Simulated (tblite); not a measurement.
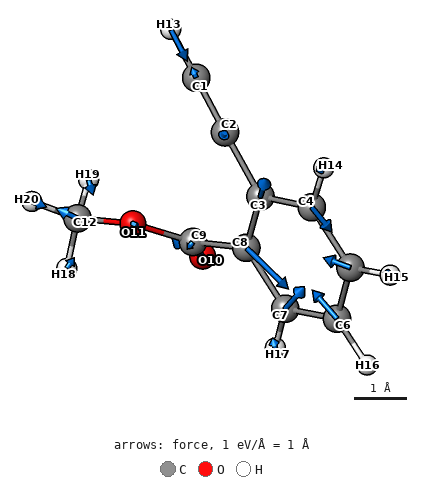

Starting geometry of C10H8O2 with the computed forces as blue arrows. A ball-and-stick model, seen at a tilt.

All numbers below come from GFN2-xTB geometry optimisation, gas phase (tblite 0.8.0). 

### What follows when this structure is relaxed?

It isn't relaxed: the largest force vector, on an O atom, is 1.20 eV/Å. The final displacements have little in common with the starting forces (cosine between the two patterns 0.16). The energy falls by 3.37 kcal/mol in 95 geometry steps. An O atom moves most after the best rigid fit: 0.77 Å. By element the largest moves are O 0.77 Å, H 0.30 Å, C 0.28 Å. Some distances before and after: C–C 1.402 → 1.381 Å, C–H 1.069 → 1.049 Å, C–O 1.357 → 1.338 Å, C–C 1.411 → 1.393 Å. Among the angles between lasting bonds that change: C–C–O 109.3° → 113.1°, O–C–O 127.2° → 123.5°, C–C–C 178.2° → 174.5°. Among other motions, torsion angles change about C–C by about 30°, C–O by about 25°.
